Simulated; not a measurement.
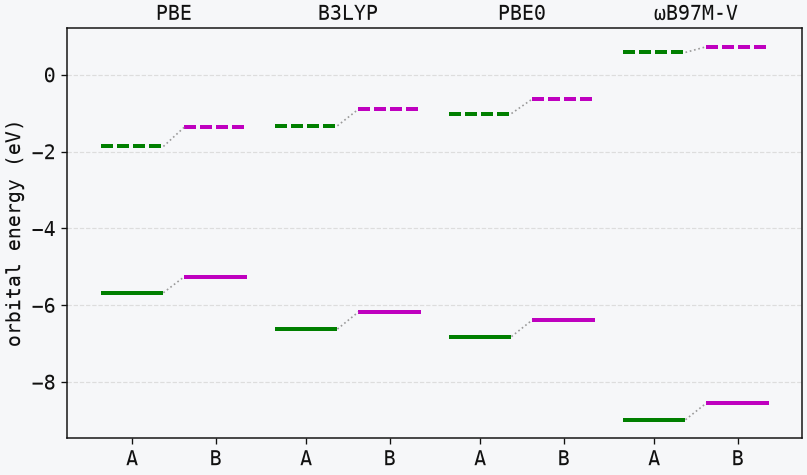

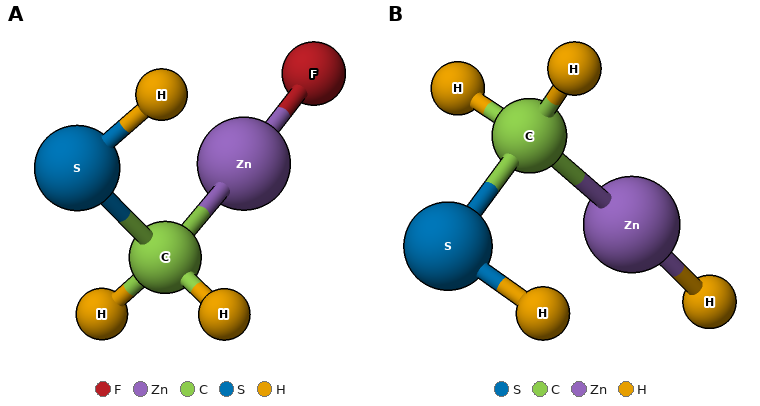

One change: A, CH₃FSZn (SMILES [F][Zn][CH2]S), becomes B, CH₄SZn (SMILES S[CH2][ZnH]). F on Zn is replaced by H. HOMO (solid) and LUMO (dashed) computed in def2-TZVPP at PBE0-D4/def2-TZVP geometries, both minima by their frequencies, gas phase. Empty levels above zero depend strongly on the basis.

> What does the change do to HOMO and LUMO?

PBE: the HOMO rises by 0.42 eV, the LUMO rises by 0.50 eV, and the separation goes from 3.81 to 3.89 eV. B3LYP: the HOMO rises by 0.44 eV, the LUMO rises by 0.43 eV, and the separation goes from 5.29 to 5.28 eV. PBE0: the HOMO rises by 0.43 eV, the LUMO rises by 0.38 eV, and the separation goes from 5.81 to 5.75 eV. ωB97M-V: the HOMO rises by 0.43 eV, the LUMO rises by 0.15 eV, and the separation goes from 9.56 to 9.28 eV.

> Do the functionals agree on the effect?

They agree on the direction for both levels; the HOMO shift lies between 0.42 and 0.44 eV and the LUMO shift between 0.15 and 0.50 eV, while the separations themselves differ by up to 5.8 eV between functionals.

Note: one conformer of each flexible molecule.
